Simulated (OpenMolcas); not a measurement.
**A workflow on triplet BH3**

Wanted: the energy (UHF/3-21G), then the energy (CASSCF(2,2)/3-21G), then a single-point energy (CASPT2(2,2)/3-21G), then a single-point energy (SC-NEVPT2(2,2)/3-21G), then a single-point energy (MRCI(2,2)/3-21G) of triplet BH3. 

The calculation is run with OpenMolcas 26.06.

### Step 1. The molecule

The species is BH3 (4 atoms), meant as a triplet with charge 0. As SMILES of the parent species, `[H]B([H])[H]`. The coordinates come from a GFN2-xTB relaxation. That shape belongs to the parent species and isn't relaxed for this state.

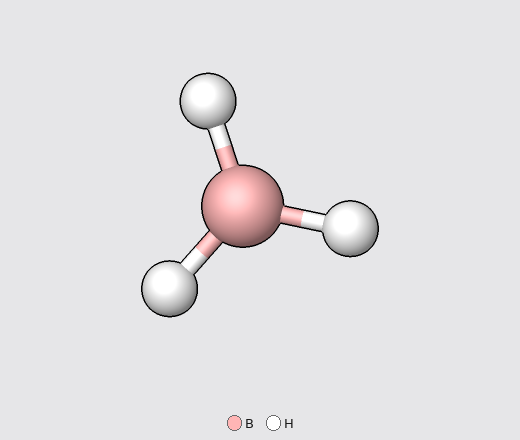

The structure, seen from a chosen angle (boron pink, hydrogen white).

### Step 2. The energy at UHF/3-21G (run 1)

Input file step1.inp:

```
&GATEWAY
BasLib=$CurrDir
Coord
4
angstrom
B        0.000060       0.000030      -0.001400
H        1.163870      -0.030320       0.015280
H       -0.555340       1.023410      -0.018650
H       -0.608600      -0.993120       0.004770
Basis=3-21G
Group=NoSym
&SEWARD
&SCF
UHF
Spin=3
Scramble=0.25
PrOrbitals=1 1
```

The basis set 3-21G is read from a file made from the Basis Set Exchange's data (not shown).

Launch:

```bash
$ export MOLCAS_MEM=1860
$ pymolcas step1.inp > step1.log
```

Output, shortened:

```text
--- Start Module: gateway ---
[...]
--- Stop Module: gateway /rc=_RC_ALL_IS_WELL_ ---
--- Start Module: seward ---
[...]
      Basis functions           15
--- Stop Module: seward /rc=_RC_ALL_IS_WELL_ ---
--- Start Module: scf ---
[...]
       Convergence after  19 Iterations
[...]
::    Total SCF energy                                -26.0326067082
[...]
      Total spin, S                                     1.0024624755
[...]
      Total electronic charge=    8.000000
      Total            charge=   -0.000000
[...]
      Dipole Moment (debye):
      Origin of the operator (angstrom)=    0.0000    0.0000   -0.0010
                   X=  1.5423E+00               Y= -4.0397E-02               Z=  2.6635E-02           Total=  1.5430E+00
      Quadrupole Moment (debye*angstrom):
[...]
--- Stop Module: scf /rc=_RC_ALL_IS_WELL_ ---
[...]
```

Run time: 1.8 s. Hardware: 1 thread of Arm Neoverse V1, shared host; peak memory 0.37 GiB.

### Step 3. The energy at CASSCF(2,2)/3-21G (run 2)

Input file step2.inp:

```
>>> EXPORT MOLCAS_PRINT=2
&GATEWAY
BasLib = $CurrDir
Coord
4
angstrom
B        0.000060       0.000030      -0.001400
H        1.163870      -0.030320       0.015280
H       -0.555340       1.023410      -0.018650
H       -0.608600      -0.993120       0.004770
Basis = 3-21G
Group = NoSym
&SEWARD
&RASSCF
FileOrb = $CurrDir/step1.UnaOrb
Spin = 3
Nactel = 2 0 0
Inactive = 3
Ras2 = 2
OrbListing = Nothing
```

The basis set 3-21G is read from a file made from the Basis Set Exchange's data (not shown).

Launch:

```bash
$ export MOLCAS_MEM=1860
$ pymolcas step2.inp > step2.log
```

Output, shortened:

```text
--- Start Module: gateway ---
[...]
--- Stop Module: gateway /rc=_RC_ALL_IS_WELL_ ---
--- Start Module: seward ---
[...]
      Basis functions           15
--- Stop Module: seward /rc=_RC_ALL_IS_WELL_ ---
--- Start Module: rasscf ---
[...]
      Number of active orbitals                  2
[...]
      Spin quantum number                      1.0
[...]
      Active orbitals                            2
[...]
      Number of CSFs                             1
[...]
      Number of root(s) required                 1
[...]
      Convergence after 11 iterations
[...]
      printout of CI-coefficients larger than  0.05 for root  1
      energy=     -26.029842
      conf/sym  11     Coeff  Weight
             1  uu   1.00000 1.00000
      Natural orbitals and occupation numbers for root  1
      sym 1:   1.000000   1.000000
      ************************************************************************************************************************
      *                                                    Final results                                                     *
[...]
::    RASSCF root number  1 Total energy:    -26.02984172
[...]
      Total electronic charge=    8.000000
      Total            charge=   -0.000000
[...]
      Dipole Moment (debye):
      Origin of the operator (angstrom)=    0.0000    0.0000   -0.0010
                   X=  1.6170E+00               Y= -4.1228E-02               Z=  2.7606E-02           Total=  1.6178E+00
      Quadrupole Moment (debye*angstrom):
[...]
--- Stop Module: rasscf /rc=_RC_ALL_IS_WELL_ ---
[...]
```

Wall time 1.7 s (1 thread of Arm Neoverse V1, shared host); peak memory 0.37 GiB.

### Step 4. A single-point energy at CASPT2(2,2)/3-21G (run 3)

Input file step3.inp:

```
* BH3 CASPT2
&GATEWAY
BasLib=$CurrDir
Coord
4
angstrom
B        0.000060       0.000030      -0.001400
H        1.163870      -0.030320       0.015280
H       -0.555340       1.023410      -0.018650
H       -0.608600      -0.993120       0.004770
Basis=3-21G
Group=NoSym
&SEWARD
&RASSCF
FileOrb=$CurrDir/step2.RasOrb
Spin=3
Nactel=2 0 0
Inactive=3
Ras2=2
OrbListing=Nothing
&CASPT2
Imaginary=0.1
Frozen=1
```

The basis set 3-21G is read from a file made from the Basis Set Exchange's data (not shown).

Launch:

```bash
$ export MOLCAS_MEM=1860
$ pymolcas step3.inp > step3.log
```

Output, shortened:

```text
--- Start Module: gateway ---
[...]
--- Stop Module: gateway /rc=_RC_ALL_IS_WELL_ ---
[...]
      Basis functions           15
[...]
--- Start Module: rasscf ---
[...]
      Number of active orbitals                  2
[...]
      Spin quantum number                      1.0
[...]
      Active orbitals                            2
[...]
      Number of CSFs                             1
[...]
      Number of root(s) required                 1
[...]
      Convergence after  4 iterations
[...]
      printout of CI-coefficients larger than  0.05 for root  1
      energy=     -26.029842
      conf/sym  11     Coeff  Weight
             1  uu   1.00000 1.00000
      Natural orbitals and occupation numbers for root  1
      sym 1:   1.000000   1.000000
      ************************************************************************************************************************
      *                                                    Final results                                                     *
[...]
::    RASSCF root number  1 Total energy:    -26.02984172
[...]
      Total electronic charge=    8.000000
      Total            charge=   -0.000000
[...]
      Dipole Moment (debye):
      Origin of the operator (angstrom)=    0.0000    0.0000   -0.0010
                   X=  1.6171E+00               Y= -4.1430E-02               Z=  2.7610E-02           Total=  1.6178E+00
      Quadrupole Moment (debye*angstrom):
[...]
--- Stop Module: rasscf /rc=_RC_ALL_IS_WELL_ ---
--- Start Module: caspt2 ---
[...]
 ###    WARNING: User changed nr of frozen orbitals.                         ###
 ###############################################################################
[...]
      E2 (Variational):          -0.0518976610
      Total energy:             -26.0817393818
[...]
      Reference weight:           0.97673
[...]
::    CASPT2 Root  1     Total energy:    -26.08173938
[...]
--- Stop Module: caspt2 /rc=_RC_ALL_IS_WELL_ ---
[...]
```

Run time: 1.7 s. Hardware: 1 thread of Arm Neoverse V1, shared host; peak memory 0.37 GiB.

[end of part 1 of 2]
